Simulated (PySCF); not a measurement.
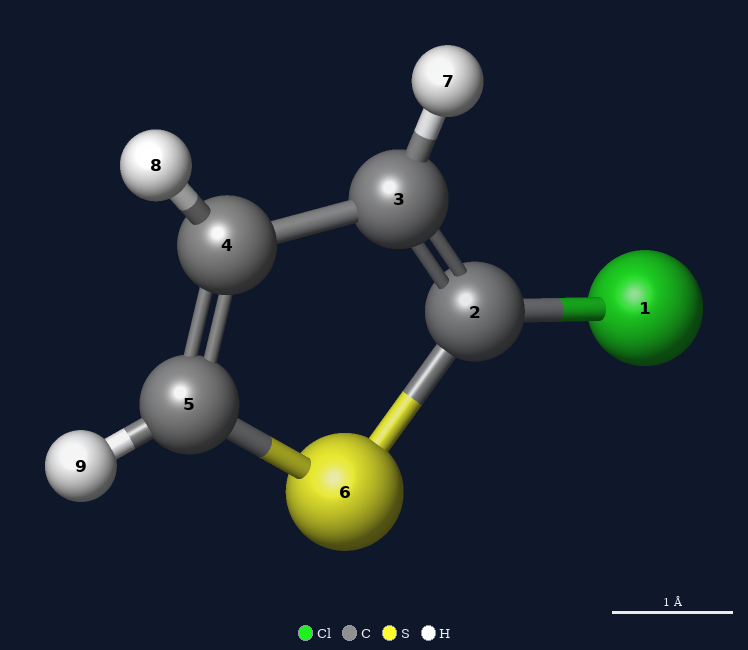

Atoms carry their numbers in the input. Geometry: a frame of a GFN2-xTB molecular-dynamics simulation, not a minimum.

Estimate the angles Cl1–C2–C3, Cl1–C2–S6, C3–C2–S6, C2–C3–C4, C2–C3–H7, C4–C3–H7, C3–C4–C5, C3–C4–H8, C5–C4–H8, C4–C5–S6, C4–C5–H9, S6–C5–H9, C2–S6–C5.

```csv
angle,degrees
Cl1–C2–C3,133.4
Cl1–C2–S6,118.0
C3–C2–S6,107.7
C2–C3–C4,114.9
C2–C3–H7,127.7
C4–C3–H7,117.3
C3–C4–C5,113.5
C3–C4–H8,121.2
C5–C4–H8,124.1
C4–C5–S6,108.7
C4–C5–H9,130.7
S6–C5–H9,118.6
C2–S6–C5,94.4
```

The PBE0/pcSseg-1 NMR shielding run behind this (9 atoms in its input) took 28 s of wall time on one thread (processor not recorded).
